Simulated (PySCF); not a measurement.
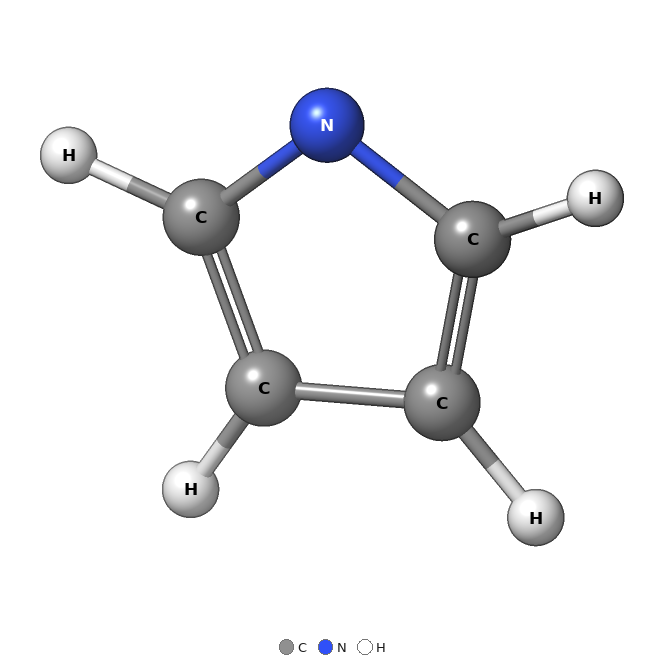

State: charge −1, singlet. The geometry was computed by an optimisation with GFN2-xTB. No frequency run is at hand to confirm it as a minimum. Level of theory: PBE0/def2-SVPD, gas phase (PySCF 2.14.0).

Computed properties:

The species is C₄H₄N⁻ (`c1cc[n-]c1`).
- HOMO energy (Kohn–Sham orbital): −0.21 eV
- mean static polarisability: 61.5 bohr³

The TDDFT PBE0/def2-SVPD run behind this (9 atoms in its input) took 6.2 s of wall time on one thread (processor not recorded).
